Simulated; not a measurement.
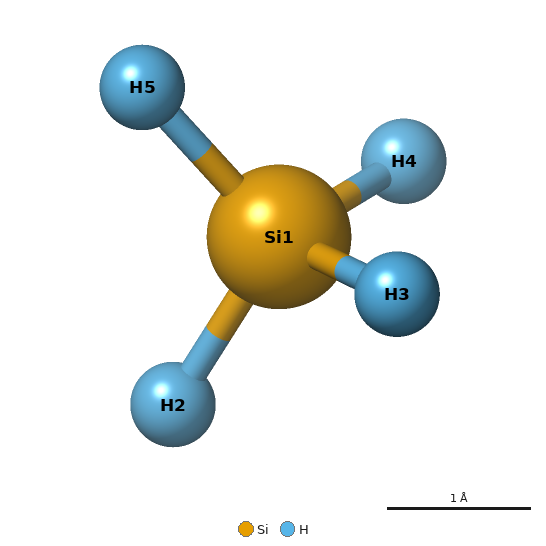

Atoms carry their numbers in the input. The computed structure is the end point of a PBE0-D4/def2-TZVP optimisation.

Which atoms are bonded, and how long are the bonds?

| bond | length (Å) |
| --- | --- |
| Si1–H2 | 1.485 |
| Si1–H3 | 1.485 |
| Si1–H4 | 1.485 |
| Si1–H5 | 1.485 |

The PBE0-D4/def2-TZVP relaxation behind this (5 atoms in its input) took 1.1 s of wall time on 4 threads of Arm Neoverse V2. The host was shared, and the program was a development build.
